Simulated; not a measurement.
```xyz
8

B    -0.6535    1.1058   -0.4572
Si    0.7717   -0.8455    0.8561
C    -0.1605   -0.3120   -0.5122
F    -0.4253   -1.1232   -1.5612
H    -1.3039    1.5861   -1.3378
H    -0.3677    1.7481    0.5128
H     1.3560   -2.1972    1.0172
H     1.0175    0.0974    1.9588
```

Geometry: PBE0-D4/def2-TZVP.

These are results of an electronic-structure code, RKS PBE0-D4/def2-TZVPP, not measurements.

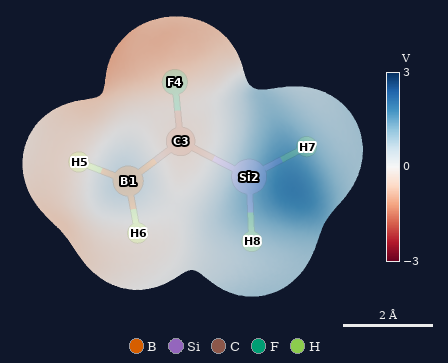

CH4BFSi. The molecular electrostatic potential painted on the density surface at 0.002 e/bohr³, seen across its widest extent; the colour scale runs from red (negative) to blue (positive).

Question: Describe the electrostatic potential map.

Answer: The most negative region (about −1.0 V) lies over F4, the most positive (about +2.0 V) over Si2.

The PBE0-D4/def2-TZVPP run behind this (8 atoms in its input) took 2.5 s of wall time on 2 threads of Arm Neoverse V2. The host was shared, and the program was a development build.
